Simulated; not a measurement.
## Run report: BP3, single-point calculation

The run: single-point calculation of BP3 (I4/mmm, 8 atoms in the cell). Method and program: DFT PBE, scalar-relativistic, plane waves, PAW, no spin polarisation.

The structure was built on a prototype by a generator; it need not be a known phase. It belongs to a series of runs on one base structure; here: TiAl3 (D0_22) type (I4/mmm, No. 139); cell x2. Figures and captions count atoms from 1; the log counts them from 0 in places.

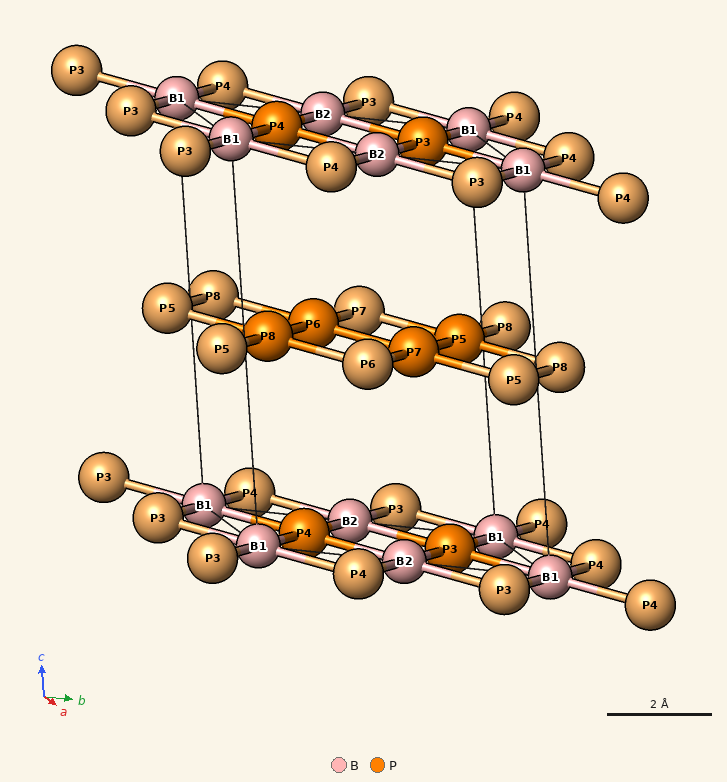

**Figure 1.** The input geometry (ball-and-stick view of the cell of the calculation, seen slightly off an axis; neighbours outside the cell are drawn fainter; atoms are numbered from 1 in the order of the input). Near neighbours in the crystal (not all of them lie inside the picture): B has 4 P at 2.17 Å; P has 4 B at 2.17 Å; P has 4 P at 2.17 Å.

Summary

| quantity | value |
| --- | --- |
| outcome | converged |
| space group (tolerance 0.01 Å) | I4/mmm (139) |
| electrons treated | 36 |
| free energy | −4838.9315 eV |
| Fermi energy | 5.949 eV |
| gap on the k-point mesh | none (metallic) |
| pressure | −0.46 GPa |
| largest force (length of the vector) | under 0.001 eV/Å |
| hardware | 1 thread of Intel Xeon (Granite Rapids), 192 GiB of memory available, shared host |
| wall time | 9.6 s |
| peak memory | 0.55 GiB |

Input
```yaml
crystal:
  lattice:
    - [3.0655544482, 0.0, 0.0]
    - [0.0, -6.1311088964, 0.0]
    - [-1.5327772241, 1.5327772241, -7.6226918673]
  atoms:
    - { symbol: B, position: [0.0, 0.0, 0.0] }
    - { symbol: B, position: [0.0, 0.5, 0.0] }
    - { symbol: P, position: [0.5, 0.75, 0.0] }
    - { symbol: P, position: [0.5, 0.25, 0.0] }
    - { symbol: P, position: [0.25, 0.875, 0.5] }
    - { symbol: P, position: [0.25, 0.375, 0.5] }
    - { symbol: P, position: [0.75, 0.625, 0.5] }
    - { symbol: P, position: [0.75, 0.125, 0.5] }
basis:
  ecutwfc: 420
kpoints:
  mp_grid: { grid: [8, 4, 8] }
hamiltonian:
  xc: pbe
scf:
  occupations: { method: gaussian, width: 0.1 }
output:
  forces: true
  stress: true
  eigenvalues: true
```

Command:
```bash
dft run input.yaml --threads 1 --pin off --max-ram 2560MiB --backend cpu --events-out ev --progress --plain --runs-dir out
```

Log
```
Engine: dft, x86_64-unknown-linux-gnu
Pseudopotentials: kind: paw
Pseudopotential: B, paw, valence charge 3, recommended cutoff 420 eV (normal), B.paw
Pseudopotential: P, paw, valence charge 5, recommended cutoff 420 eV (normal), P.paw
Functional definition: PBE
  parameter kappa = 0.804
  parameter beta = 0.06672455060314922
  exchange = pbe_x(kappa = kappa, mu = beta*pi^2/3)
  correlation = pbe_c(beta = beta)
Crystal: 8 atoms, lattice volume = 143.270 Å³
Basis set: ecut = 420 eV, 2813 PW (Γ), exchange–correlation on 48×90×108 points (8 copies of the dense FFT grid, shifted against one another)
Bands: 26, of which v1, the nominal top of the filled ones, is band 18 counted from 1 (17 counted from 0)
Symmetry: 8 space group operations
Space group: I4/mmm (ITA 139), of the structure as read, at distance tolerance 5.2e-5 Å
k-points: 78 of 256
Non-local potential: B, projectors of the file, l = 0: 2, l = 1: 2, l = 2: 1
Non-local potential: P, projectors of the file, l = 0: 2, l = 1: 2, l = 2: 2
PAW form: soft (Blöchl's): semilocal exchange-correlation on the pseudo side does not see the compensation charge
PAW one-centre angular grid: B, 110 points (default); XC on 64 Gauss nodes
PAW one-centre angular grid: P, 110 points (default); XC on 64 Gauss nodes
Initial density: superposition of atomic densities (neutral atoms: chi_scale 0, normalization atom), corrected by the library's trained network
Initial wavefunctions: pseudopotential atomic-orbital guess
Functional: x = pbe(κ = 0.804, μ = 0.2195149727645171), c = pbe(β = 0.06672455060314922)
SCF iter   1: F=—  HF=-4838.956889 eV  |F-HF|=—  |Δ(HF+E_count)|=         —  Δρ=6.52e-3  dr2=3.93e-1  ethr=1.77e-3  ⟨swp⟩=11.1  Hψ=14649  notcnv=0
preconditioner: auto → Kerker (q_TF=auto, 2.167 Å⁻¹)  [metal: Δε(μ)=0.041 eV  Ē_g=8.636 eV  σ=0.100 eV  W_gap=0.22  n_scr=22 (ndim 8)  ℏωp=18.6 eV  f_vac=0.000  D(μ)=5.67/eV (n_scr^D=46)]
SCF iter   2: F=—  HF=-4838.939685 eV  |F-HF|=—  |Δ(HF+E_count)|=   1.72e-2  Δρ=3.46e-3  dr2=1.14e-1  ethr=1.09e-3  ⟨swp⟩=1.1  Hψ=2662  notcnv=0  defer=5
SCF iter   3: F=—  HF=-4838.932414 eV  |F-HF|=—  |Δ(HF+E_count)|=   7.27e-3  Δρ=1.03e-3  dr2=2.57e-3  ethr=3.18e-4  ⟨swp⟩=1.3  Hψ=1942  notcnv=0  defer=6
SCF iter   4: F=—  HF=-4838.931591 eV  |F-HF|=—  |Δ(HF+E_count)|=   8.23e-4  Δρ=2.88e-4  dr2=6.75e-4  ethr=7.15e-6  ⟨swp⟩=2.9  Hψ=3734  notcnv=0  defer=6
SCF iter   5: F=—  HF=-4838.931510 eV  |F-HF|=—  |Δ(HF+E_count)|=   8.08e-5  Δρ=9.76e-5  dr2=2.99e-5  ethr=1.87e-6  ⟨swp⟩=1.2  Hψ=1976  notcnv=0  defer=6
SCF iter   6: F=—  HF=-4838.931523 eV  |F-HF|=—  |Δ(HF+E_count)|=   1.28e-5  Δρ=2.58e-5  dr2=2.42e-6  ethr=8.30e-8  ⟨swp⟩=2.4  Hψ=3171  notcnv=0  defer=13
SCF iter   7: F=—  HF=-4838.931524 eV  |F-HF|=—  |Δ(HF+E_count)|=   8.53e-7  Δρ=1.14e-5  dr2=3.18e-7  ethr=6.71e-9  ⟨swp⟩=2.0  Hψ=3029  notcnv=0  defer=13
SCF iter   8: F=-4838.931524 eV  HF=-4838.931524 eV  |F-HF|=1.94e-10  |Δ(HF+E_count)|=   5.15e-8  Δρ=2.17e-6  dr2=8.88e-9  ethr=2.78e-10  ⟨swp⟩=12.0  Hψ=11652  notcnv=0
SCF 1 converged in 8 iterations: F = -4838.931524 eV  dr2 = 8.88e-9
  greatest PAW one-centre occupation: 0.795 electrons in one spin orbital (limit 2), on the P atom at site 3 (counted from 0), in its partial waves of l = 0
```

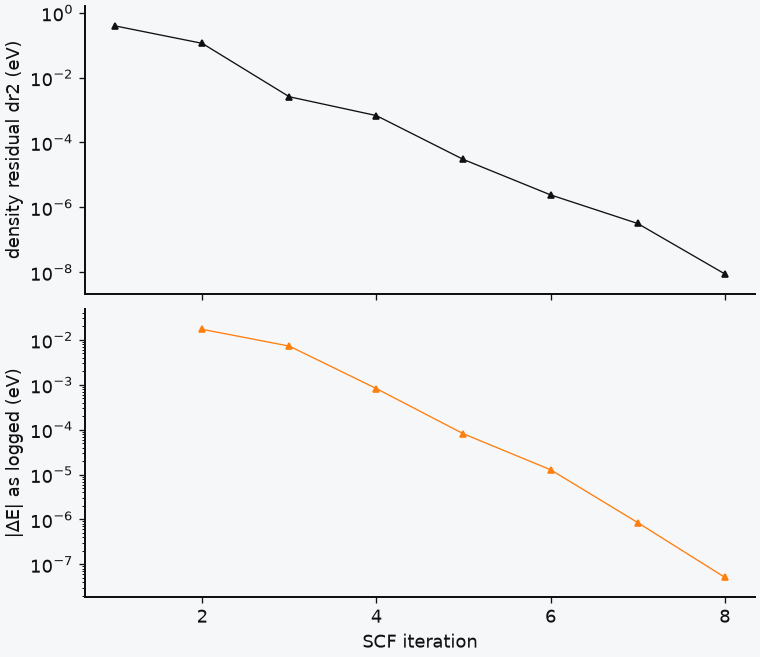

**Figure 2.** Convergence of the self-consistent field: density residual dr2 and size of the energy change against the SCF iteration. The residual falls at every step.

```
SCF converged after 8 iterations
Free energy (F): -4838.931524 eV
Harris-Foulkes:  -4838.931524 eV  (|F-HF|=1.94e-10)
Internal energy: -4838.904736 eV  (E = F + TS)
E sigma→0 (E₀):  -4838.918130 eV
Entropy (-TS):   -0.026788 eV (-3.349 meV/atom)
Fermi energy:    5.949073 eV
--- Per-component energies (eV) ---
  E_band       = -4.049310
  E_kinetic    = 513.693640
  E_local      = -657.872608  (includes V_loc(G=0)·N_el)
  E_nonlocal   = 226.103428
  E_hartree    = 200.581967
  E_xc         = -430.488455
  E_vxc        = -437.435381  (∫ρ·V_xc dr)
  E_paw        = -3572.272432  (= ΣΔE_a)
  E_vpaw       = -49.703923  (= ΣTr[D̂ρ^β])
  E_aug_tail   = 0.000015  (compensation charges beyond the density's cutoff)
  E_ewald      = -1118.650291
  E_smearing   = -0.026788  (= −TS)
  E_closure    = 0.000000  (closes the sum)
  Σ components = -4838.931524   (vs F -4838.931524, Δ=0.00e0)
--- Forces (eV/Å), atoms counted from 1 ---
  atom   1  B     -0.00000000     0.00000000     0.00000000
  atom   2  B     -0.00000000     0.00000000     0.00000000
  atom   3  P      0.00000000     0.00000000     0.00000000
  atom   4  P      0.00000000     0.00000000     0.00000000
  atom   5  P      0.00000000    -0.00000003     0.00000003
  atom   6  P      0.00000000    -0.00000003     0.00000003
  atom   7  P      0.00000000     0.00000003    -0.00000003
  atom   8  P      0.00000000     0.00000003    -0.00000003
  max |Σ_I F_I| component: 7.40e-32 eV/Å
--- Stress (GPa, compression-positive) ---
       -0.464773       0.000000       0.000000
        0.000000      -0.464774       0.000000
        0.000000       0.000000      -0.453834
  P = ⅓ Tr σ = -0.4611 GPa (-4.611 kbar)
--- Band table (eV; the first three rows and the last of 78) ---
  k-point 0: bands = ["-10.4448", "-7.1911", "-6.7520", "-6.7502", "-4.7263", "-2.4624", "-0.0450", "2.1990", "2.1990", "2.8207", "3.6185", "3.7309", "4.4787", "4.4787", "5.1089", "5.4594", "5.5799", "5.5799", "6.3938", "7.7230", "7.7999", "7.9035", "8.2898", "8.8010", "9.4709", "9.4744"]
  k-point 1: bands = ["-10.4444", "-7.1934", "-6.7524", "-6.7498", "-4.7263", "-2.4624", "0.0020", "2.1989", "2.1989", "2.7127", "3.5526", "3.8163", "4.4792", "4.4792", "5.1086", "5.4023", "5.5796", "5.5802", "6.4396", "7.7230", "7.7733", "7.9337", "8.2898", "9.0109", "9.4471", "9.4936"]
  k-point 2: bands = ["-10.4435", "-7.1991", "-6.7527", "-6.7495", "-4.7263", "-2.4624", "0.1280", "2.1985", "2.1985", "2.4505", "3.5149", "3.8747", "4.4805", "4.4805", "5.1081", "5.3478", "5.5795", "5.5803", "6.4818", "7.7230", "7.7330", "7.9815", "8.2898", "9.4348", "9.5012", "9.5865"]
  k-point 77: bands = ["-5.8496", "-5.8496", "-5.8471", "-5.8471", "-3.8408", "-3.8408", "-1.7053", "-1.7053", "1.2526", "1.2526", "1.2540", "1.2540", "3.5663", "3.5663", "4.3499", "4.3499", "4.5048", "4.5048", "4.6008", "4.6008", "6.0210", "6.0210", "7.1457", "7.1457", "12.8613", "12.8613"]
```
